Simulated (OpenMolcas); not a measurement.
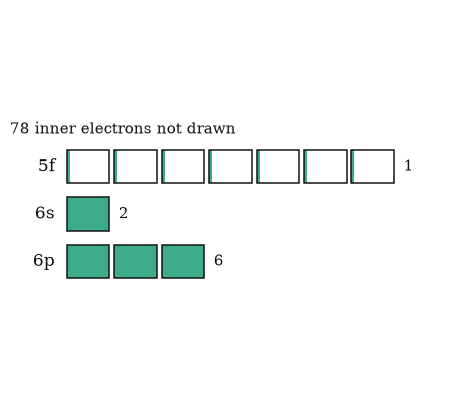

The outer shells of the leading configuration of the lowest level: a box for each of the 2l + 1 orbitals, shaded by the share of the shell that is filled, with the electron count at the right.

**Run report: Pa⁴⁺ complex, multiconfigurational calculation**

- system: Pa⁴⁺ with 6 ligands (Cl; octahedron, 2.66 Å), neutralised by 6 outer point charges of +0.33 e, whose field is part of the energies.
- method: state-averaged SS-CASPT2, IPEA shift 0.25, imaginary shift 0.1 hartree, closed shells 6s 6p of the metal and the valence shells of the ligands correlated, active space 1 electron in the shell 5f, basis ANO-RCC-VDZP on the metal and ANO-RCC-VDZP on the ligands, DKH2 scalar Hamiltonian, spin-orbit coupling by RASSI with atomic mean-field integrals (OpenMolcas)

## Input
```
&GATEWAY
Coord
7

Pa 0.0 0.0 0.0
Cl 2.660000 0.000000 0.000000
Cl 0.000000 2.660000 0.000000
Cl -2.660000 0.000000 0.000000
Cl 0.000000 -2.660000 0.000000
Cl 0.000000 0.000000 2.660000
Cl 0.000000 0.000000 -2.660000
Basis=Pa.ANO-RCC-VDZP,Cl.ANO-RCC-VDZP
Group=XYZ
NoMove
AngMom=0.0 0.0 0.0
AMFI
RICD
XField
3 Angstrom 0
5.060000 0.000000 0.000000 0.333333
0.000000 5.060000 0.000000 0.333333
0.000000 0.000000 5.060000 0.333333
&SEWARD
&RASSCF
FileOrb=start.orb
Symmetry=2
Spin=2
nActEl=1 0 0
Inactive=48 49
Ras2=0 7
CIRoot=7 7 1
SDav=7
CIMx=300
Iter=150 100
PrWF=0.3
OrbListing=Nothing
MaxOrb=0
LevShft=1.0
>>> COPY $Project.JobIph JOB001
&RASSI
NrOfJobIphs=1 7
1 2 3 4 5 6 7
IphNames
JOB001
EJob
SpinOrbit
DIPRint=1.0
SOCoupling=1000.0
Subsets=2
Property=9
'ANGMOM' 1 'ANGMOM' 2 'ANGMOM' 3 'MLTPL  1' 1 'MLTPL  1' 2 'MLTPL  1' 3
'AMFI' 1 'AMFI' 2 'AMFI' 3
SOProperty=3
'ANGMOM' 1 'ANGMOM' 2 'ANGMOM' 3
>>> COPY JOB001 $Project.JobIph
&CASPT2
Multistate=7 1 2 3 4 5 6 7
NoMult
Frozen=35 34
IPEA=0.25
Imaginary=0.1
MaxIter=60
WThr=0.0 0.3 0.05
PrWF=0.5
NoMix
```

The file start.orb holds starting orbitals from an earlier step. A driver script formed the levels outside the program, from RASSI's spin-orbit matrix and the CASPT2 energies (for multi-state variants, the effective Hamiltonian), averaged over the components of each term or state. The log and the time are those of the CASPT2 step.

Hardware: 1 thread of Arm Neoverse V2, 24 GiB of memory available, shared host.

Launched with:
```bash
OMP_NUM_THREADS=1 MOLCAS_MEM=2457 MOLCAS_PROJECT=a pymolcas a.inp > a.log  # once for each step of the input, in one work folder
```

## Output (extracts)
```
--- CASPT2 ---
Orbital specifications:
      -----------------------

      Symmetry species                           1   2
                                                ag  au
      Frozen orbitals                           35  34
      Inactive orbitals                         13  15
      Active orbitals                            0   7
      Secondary orbitals                        48  40
      Deleted orbitals                           0   0
      Number of basis functions                 96  96
Type of calculation                        SS-CASPT2
      Fock operator                              state-specific
      IPEA shift                                 0.25
      Real shift                                 0.00
      Imaginary shift                            0.10
      The input orbitals will be transformed to quasi-canonical
Reference energy:      -29944.4234815045
      E2 (Non-variational):      -1.1967032011
      Shift correction:          -0.0022771925
      E2 (Variational):          -1.1989803936
      Total energy:          -29945.6224618981
      Residual norm:              0.0000000838
      Reference weight:           0.66536
      Contributions to the CASPT2 correlation energy
      Active & Virtual Only:         -0.0000000000
      One Inactive Excited:          -0.0445285619
      Two Inactive Excited:          -1.1521746393
Reference energy:      -29944.4184503003
      E2 (Non-variational):      -1.1983206489
      Shift correction:          -0.0022950047
      E2 (Variational):          -1.2006156536
      Total energy:          -29945.6190659539
      Residual norm:              0.0000001528
      Reference weight:           0.66466
      Contributions to the CASPT2 correlation energy
      Active & Virtual Only:          0.0000000001
      One Inactive Excited:          -0.0476838245
      Two Inactive Excited:          -1.1506368245
::    CASPT2 Root  1     Total energy: -29945.62246190
::    CASPT2 Root  2     Total energy: -29945.61906595
::    CASPT2 Root  3     Total energy: -29945.61908236
::    CASPT2 Root  4     Total energy: -29945.61908124
::    CASPT2 Root  5     Total energy: -29945.60852990
::    CASPT2 Root  6     Total energy: -29945.60822476
::    CASPT2 Root  7     Total energy: -29945.60872902
```

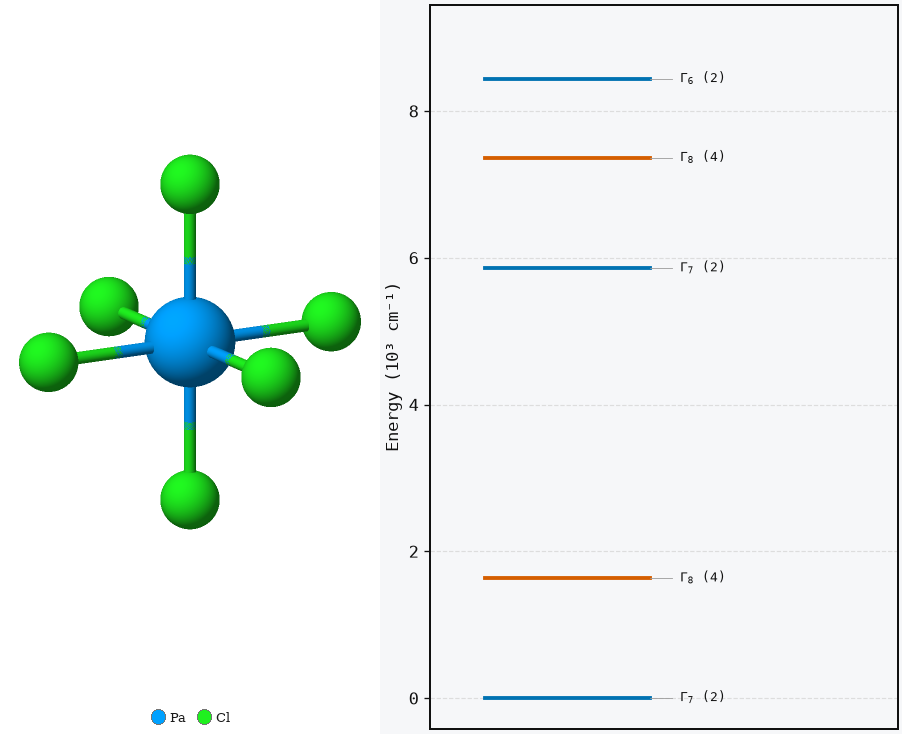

Pa⁴⁺ (5f) with 6 ligands, Cl⁻, at 2.66 Å (arrangement: octahedron, Oh), neutralised by outer point charges of +0.33 e, and its levels. Labels give the representation in O, Td, D4 or D3 as the site allows (double group for half-integer spin) where it could be assigned and, in brackets, the degeneracy; spin-free states, where drawn, share the zero of the spin-orbit levels. The ground level is Γ₇, a Kramers doublet, 100 % from states of spin multiplicity 2, effective J = 2.56, with |mJ| = 3/2 the largest share (83 %). Its principal g values are 1.31, 1.31 and 1.31, isotropic. The next level lies at 1,630 cm⁻¹ (Γ₈). The lowest J multiplet spreads over 1,630 cm⁻¹.

## Summary

| quantity | value |
| --- | --- |
| outcome | converged |
| energy of the lowest spin-free term | −29945.62246 hartree |
| energy of the lowest spin-orbit level | −29945.63603 hartree |
| CASPT2 correlation energy | −1.1990 hartree |
| largest spread among components of a term | 110.7 cm⁻¹ |
| lowest reference weight | 0.665 |
| wall time | 35 s |

## Notes

The components of ²T1, which symmetry makes degenerate, are split by 111 cm⁻¹ in CASPT2. This is an artefact; the levels of such states rest on averages and are uncertain by about as much. Caveats: covalent bonds, ligand orbitals missing from the active space; distances are set from ionic radii, not optimised.
